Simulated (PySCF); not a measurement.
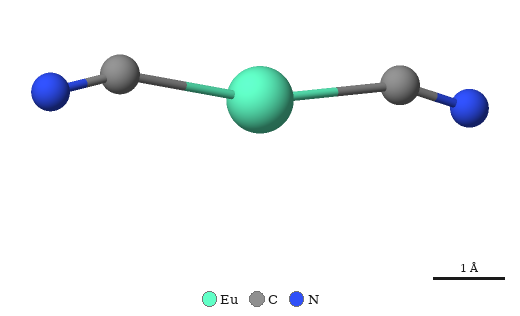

This is the input geometry for a relaxation of EuC₂N₂ (charge +1). Style: ball-and-stick. Shown from a free direction.

The start is a saddle point found before, displaced along its imaginary mode.

These are results of RKS r2SCAN, Eu lcecp-1-SVP with ECP52, C def2-SVP, N def2-SVP; non-relativistic Hamiltonian with scalar-relativistic core potentials; density fitting in PySCF, not measurements.

Input
```
mol = gto.M(atom='''
Eu    -0.01937     0.02603    -0.00000
C      0.14928    -0.20054     2.37191
N     -0.02214     0.02975     3.54783
C      0.14928    -0.20054    -2.37191
N     -0.02214     0.02975    -3.54783''',
    basis={'Eu': 'lcecp-1-SVP', 'C': 'def2-SVP', 'N': 'def2-SVP'},
    ecp={'Eu': 'lcecp-1-SVP'},
    charge=1, spin=0)
mf = dft.RKS(mol, xc='R2SCAN')
mf.grids.atom_grid = (50, 194)  # f atoms: at least (60, 302), unpruned
mf = mf.density_fit()  # Eu AutoAux, C def2-universal-JKFIT, N def2-universal-JKFIT
mf.conv_tol = 1e-08; mf.max_cycle = 55
mf.kernel(dm0)
# quasi-Newton relaxation in Cartesian coordinates to a largest gradient under 0.00045 Eh/bohr, steps kept in the point group
```

Command:
```bash
OMP_NUM_THREADS=2 python run.py
```

**What does the optimiser find from here?**

The energy falls by 72.8 kJ/mol in 27 geometry steps. Largest force component: 3.5 eV/Å at the start, 0.0043 eV/Å at the end. The forces were under the threshold at step 24 (counted from 0), but the run went on from there. The atom that moves furthest after the best rigid fit is Eu1 (1.20 Å). Largest moves by element: Eu 1.20 Å, N 1.03 Å, C 0.53 Å. Near-neighbour distances that change, for instance: Eu1–C2 2.389 → 2.291 Å, C2–N3 1.210 → 1.174 Å. Bond angles that change, for instance: C2–Eu1–C4 166.4° → 109.0°, Eu1–C2–N3 159.5° → 176.9°. The run took 2 min on 2 threads of Arm Neoverse V1, on a shared host, peak memory 0.86 GiB.

Final geometry:

```xyz
5

Eu   -0.7390    0.9924    0.0000
C     0.0557   -0.0749    1.8646
N     0.4312   -0.5791    2.8561
C     0.0557   -0.0749   -1.8646
N     0.4312   -0.5791   -2.8561
```

The end point in the same view:

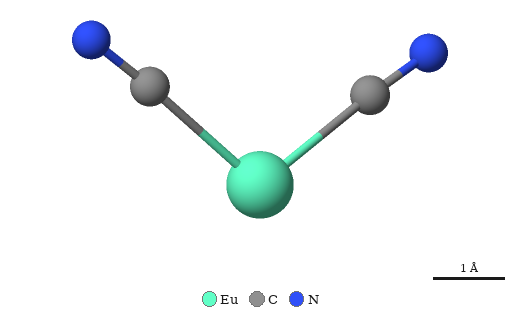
